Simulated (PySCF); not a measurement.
# C5H10S: runs on many settings, part 2 of 2

PySCF 2.14.0. Atoms count from 0. The steps go on from the part before.

## 5. NMR shieldings: HF/Sadlej pVTZ

The job: settings as JSON, then the geometry in Å.

```
{"job": {"kind": "nmr", "xc": "HF", "basis": "Sadlej pVTZ", "pop": true}, "charge": 0, "multiplicity": 1}
C     -2.172333     0.171680    -0.288254
C     -1.043434    -0.841764    -0.130301
C      0.179316    -0.216093     0.510783
C      1.012727     0.735088    -0.356584
C      2.368395     0.090589    -0.072279
S      1.603198    -1.373194     0.720961
H     -3.040850    -0.301725    -0.738942
H     -2.464337     0.571613     0.680430
H     -1.862475     0.999029    -0.922910
H     -1.378901    -1.673731     0.493170
H     -0.768146    -1.248701    -1.106032
H     -0.071750     0.209535     1.484854
H      0.945514     1.784161    -0.068662
H      0.741609     0.642937    -1.408198
H      2.964025    -0.172800    -0.942846
H      2.979843     0.632318     0.646734
```

With the program's defaults for keys left out, this is: GIAO HF/Sadlej pVTZ NMR shielding, non-relativistic, gas phase.

The program printed:

```text
final grid: 121512 points
cycle   1  E = -592.6334608030  dE =  1.296e+00  |g| = 4.648e-01  |ddm| = 1.644e+01
cycle   2  E = -592.7017451097  dE = -6.828e-02  |g| = 2.346e-01  |ddm| = 3.979e+00
cycle   3  E = -592.7157763373  dE = -1.403e-02  |g| = 6.683e-02  |ddm| = 1.508e+00
cycle   4  E = -592.7176127712  dE = -1.836e-03  |g| = 1.054e-02  |ddm| = 6.255e-01
cycle   5  E = -592.7176712290  dE = -5.846e-05  |g| = 4.288e-03  |ddm| = 1.276e-01
cycle   6  E = -592.7176827271  dE = -1.150e-05  |g| = 1.489e-03  |ddm| = 5.798e-02
cycle   7  E = -592.7176846311  dE = -1.904e-06  |g| = 4.008e-04  |ddm| = 2.948e-02
cycle   8  E = -592.7176847569  dE = -1.257e-07  |g| = 1.453e-04  |ddm| = 6.246e-03
cycle   9  E = -592.7176847678  dE = -1.094e-08  |g| = 3.008e-05  |ddm| = 2.072e-03
cycle  10  E = -592.7176847686  dE = -7.730e-10  |g| = 1.058e-05  |ddm| = 3.709e-04
converged SCF energy = -592.7176847686

GIAO shielding tensors (ppm)
atom      isotropic    diamagn.    paramagn.     s11        s22        s33       span
  0 C      190.816     175.111      15.705    176.236    186.681    209.530     33.294
  1 C      165.782     179.186     -13.404    149.117    161.704    186.525     37.408
  2 C      157.000     177.806     -20.806    134.533    160.222    176.245     41.712
  3 C      172.008     166.099       5.909    150.378    168.528    197.118     46.740
  4 C      180.364     177.449       2.915    165.260    171.654    204.177     38.917
  5 S      543.472    1049.536    -506.064    313.930    422.091    894.395    580.465
  6 H       31.399      17.382      14.017     26.880     28.325     38.992     12.112
  7 H       31.857      23.195       8.663     27.334     29.852     38.386     11.052
  8 H       31.658      23.758       7.900     27.166     31.281     36.527      9.361
  9 H       30.803      16.796      14.007     26.036     30.241     36.133     10.097
 10 H       30.660      19.346      11.314     26.567     30.879     34.535      7.968
 11 H       28.688      32.926      -4.238     24.609     29.477     31.979      7.370
 12 H       29.773      20.703       9.070     25.560     27.648     36.111     10.550
 13 H       29.852      19.946       9.907     25.906     29.846     33.805      7.898
 14 H       29.545      33.439      -3.894     25.505     26.614     36.515     11.010
 15 H       28.974      29.904      -0.930     24.915     27.020     34.986     10.070
```

Run time: 33 s. Hardware: 1 thread of Arm Neoverse N1, shared host; peak memory 0.92 GiB.

Key values: δ C2 45.7, C1 36.9, C3 30.7, C4 22.3, H11 3.83, H15 3.55 ppm.

## 6. Excited states and response: wB97X-D/def2-SVPD in water

The job, as its differences from that of step 5:

```diff
@@ -1,2 +1,2 @@
-{"job": {"kind": "nmr", "xc": "HF", "basis": "Sadlej pVTZ", "pop": true}, "charge": 0, "multiplicity": 1}
+{"job": {"kind": "uv", "xc": "wB97X-D", "basis": "def2-SVPD", "solvent": "water", "nstates": 3, "ntriplets": 0, "tda": false, "scf": {"guess": "sap"}}, "charge": 0, "multiplicity": 1}
 C     -2.172333     0.171680    -0.288254
```

Level: TDDFT wB97X-D/def2-SVPD, vertical, IEF-PCM water (non-equilibrium linear response), core orbitals frozen in the response.

The program printed:

```text
final grid: 121512 points
cycle   1  E = -574.6390749686  dE =  1.268e+01  |g| = 6.026e+00  |ddm| = 1.557e+02
cycle   2  E = -563.3643336441  dE =  1.127e+01  |g| = 9.318e+00  |ddm| = 1.559e+02
cycle   3  E = -591.7143812155  dE = -2.835e+01  |g| = 2.973e+00  |ddm| = 3.419e+01
cycle   4  E = -593.9435483123  dE = -2.229e+00  |g| = 1.286e+00  |ddm| = 1.623e+01
cycle   5  E = -594.3659262550  dE = -4.224e-01  |g| = 3.912e-01  |ddm| = 3.412e+00
cycle   6  E = -594.4132191059  dE = -4.729e-02  |g| = 7.775e-02  |ddm| = 1.470e+00
cycle   7  E = -594.4151802368  dE = -1.961e-03  |g| = 2.623e-02  |ddm| = 3.434e-01
cycle   8  E = -594.4153895160  dE = -2.093e-04  |g| = 7.223e-03  |ddm| = 7.932e-02
cycle   9  E = -594.4154075342  dE = -1.802e-05  |g| = 3.139e-03  |ddm| = 2.471e-02
cycle  10  E = -594.4154118240  dE = -4.290e-06  |g| = 8.876e-04  |ddm| = 1.480e-02
cycle  11  E = -594.4154123015  dE = -4.776e-07  |g| = 2.343e-04  |ddm| = 5.338e-03
cycle  12  E = -594.4154123346  dE = -3.307e-08  |g| = 5.766e-05  |ddm| = 1.423e-03
cycle  13  E = -594.4154123374  dE = -2.812e-09  |g| = 2.424e-05  |ddm| = 4.026e-04
cycle  14  E = -594.4154123378  dE = -3.510e-10  |g| = 7.180e-06  |ddm| = 1.124e-04
converged SCF energy = -594.4154123378

Static polarisability (au): isotropic 109.289, principal 98.454 110.429 118.984

Singlet excitations
state   eV       nm        f      main configurations
  1   4.7021    263.7   0.00005   H->L 0.90
  2   6.1654    201.1   0.05629   H->L+1 0.91
  3   6.7618    183.4   0.03319   H->L+2 0.73, H->L+3 0.11
```

Run time: 56 s. Hardware: 1 thread of Arm Neoverse N1, shared host; peak memory 1 GiB.

Frontier orbitals and where they lie:

| orbital | eV | atoms |
| --- | --- | --- |
| HOMO−3 | -11.39 | C1 23 %, C0 16 %, C2 13 % |
| HOMO−2 | -10.65 | C2 20 %, C4 16 %, S5 14 % |
| HOMO−1 | -10.04 | S5 47 %, C3 15 %, C2 14 % |
| HOMO | -8.27 | S5 69 %, C4 10 %, C2 9 % |
| LUMO | 1.63 | S5 62 %, C2 11 %, C4 10 % |
| LUMO+1 | 2.32 | S5 77 %, C4 6 % |
| LUMO+2 | 2.55 | S5 29 %, C0 10 %, C3 10 % |

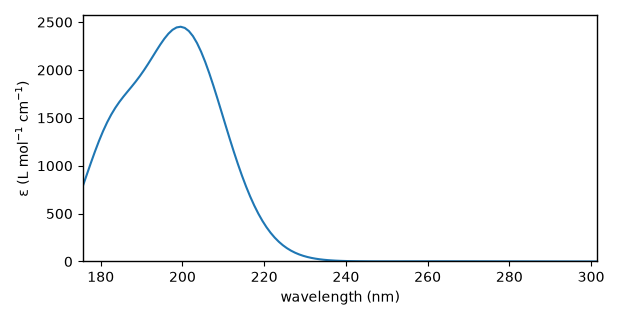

Absorption spectrum: each of the 3 states is a Gaussian band of 0.4 eV half-width at 1/e. Beyond the last state computed it falls off for lack of states.

Ground-state properties from the same run:

| property | computed |
| --- | --- |
| dipole moment (D) | 3.06 |
| polarisability (Å³) | 16.19 |
| HOMO–LUMO gap (eV) | 9.90 |
| −ε(HOMO) (eV) | 8.27 |

## 7. Run by run: NMR shifts

Shifts (ppm) of some atoms, chosen among heavy atoms and hydrogens apart, with basis size and wall time:

| run | C2 | C3 | C1 | C4 | C0 | H11 | H15 | functions | time |
| --- | --- | --- | --- | --- | --- | --- | --- | --- | --- |
| wB97X-D/STO-3G | 39.2 | 33.5 | 29.7 | 28.2 | 18.7 | 1.50 | 1.35 | 44 | 8.8 s |
| PBE0/pcSseg-1 | 46.9 | 33.1 | 39.2 | 24.7 | 12.4 | 3.70 | 3.44 | 159 | 30 s |
| HF/Sadlej pVTZ | 45.7 | 30.7 | 36.9 | 22.3 | 11.9 | 3.83 | 3.55 | 242 | 33 s |

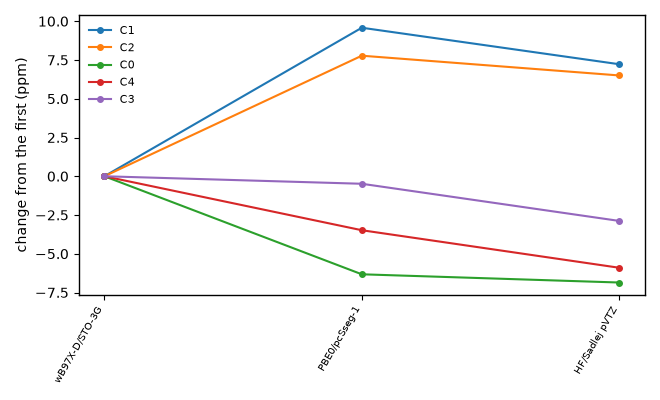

How five of the tabulated atoms move from run to run.

## 8. Summary of results

What follows sums up all 2 parts.

| quantity | value |
| --- | --- |
| 13C shifts against TMS (wB97X-D/STO-3G) | 39.2, 33.5, 29.7, 28.2, 18.7 ppm |
| 1H shifts against TMS (wB97X-D/STO-3G, means over atoms taken as alike) | 1.72, 1.56, 1.50, 1.35, 1.12, 0.99, 0.89, 0.61 ppm |
| shieldings of S (wB97X-D/STO-3G) | S5 611.3 ppm |
| largest coupling of the table (X3LYP/3-21G) | 1J(C,H) C2–H11, 113.5 Hz |
| lowest singlet (wB97X-D/def2-SVPD) | 4.70 eV (264 nm), f = 0.000 |
| brightest single state of those computed | state 2, 6.17 eV, f = 0.056 |
| range of the shift of C1 | 29.7 to 39.2 ppm |
| property runs in this session | 5, of which 0 failed and 1 gave unsound results |

Single values in the summary come from the first run of each kind that ended normally (wB97X-D/STO-3G; X3LYP/3-21G; wB97X-D/def2-SVPD), which need not be the best level. A minimal basis gives no usable values, so read them as a test of settings alone. At wB97X-D/STO-3G: The widest tensor belongs to S5: span 550 ppm, with a paramagnetic part of -432 ppm. Of the pairs tabulated at X3LYP/3-21G, C2–H11 couples most strongly (113.5 Hz; Fermi contact 111.8 Hz). Couplings across rotatable bonds belong to this one conformer; where others are populated, the observed values are averages. The first singlet state (HOMO→LUMO 0.90) lies at 4.70 eV and is dark; of the 3 states computed, the strongest absorption comes from state 2 at 6.17 eV (the last state computed is bright too, and its partners may lie past the list). Among the atoms with a shift in every run: Across the 3 runs the shift of C1 moves most, between 29.7 (wB97X-D/STO-3G) and 39.2 ppm (PBE0/pcSseg-1). A minimal basis is unusable for shieldings, so that end is no result. Couplings from bases without tight functions are rough.
